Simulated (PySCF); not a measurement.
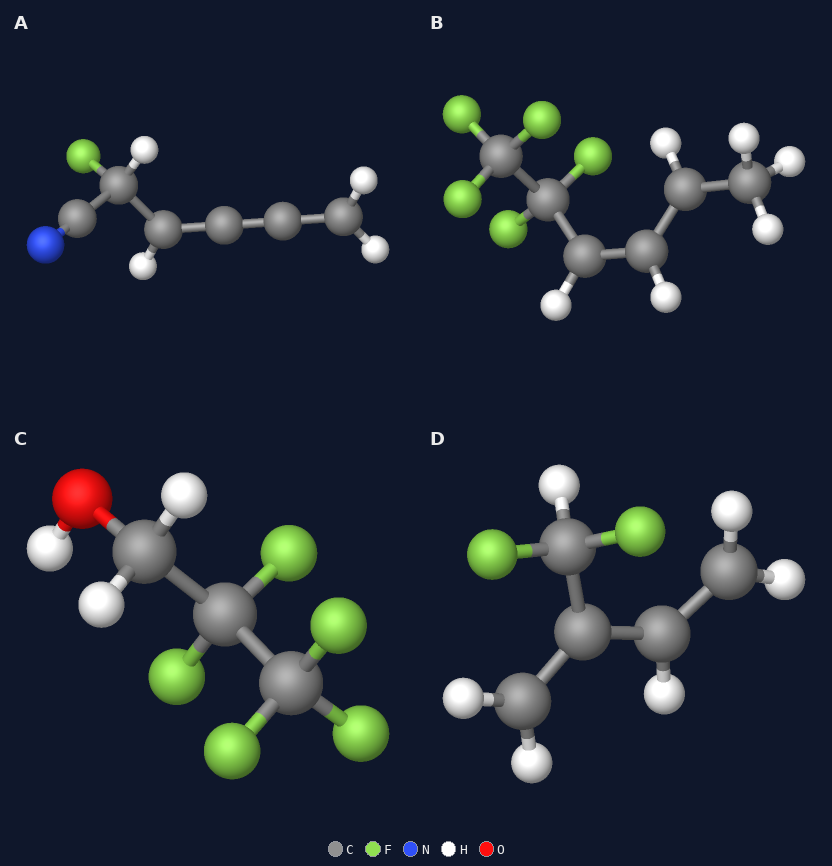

The picture comes from a calculation with PySCF.

```xyz
13
charge 0, multiplicity 1
C     1.4922    0.7415    0.1469
C     0.8053   -0.3546    0.4961
C    -0.6498   -0.5043    0.5260
C    -1.2392   -1.6211    0.9772
C    -1.4915    0.6179   -0.0242
F    -2.8085    0.3393    0.0651
F    -1.2718    1.7635    0.6665
H     1.0006    1.6767   -0.1300
H     2.5847    0.7368    0.1502
H     1.3606   -1.2507    0.7946
H    -0.6410   -2.4538    1.3558
H    -2.3251   -1.7254    0.9798
H    -1.2559    0.8172   -1.0858
```

**Which picture belongs to the input above?**

D. The file holds C5H6F2, `C=CC(=C)C(F)F`.

Run times: 4 timed runs behind this (inputs of 12 to 17 atoms) took 82 s to 8.8 min of wall time each, on one thread (processor not recorded).
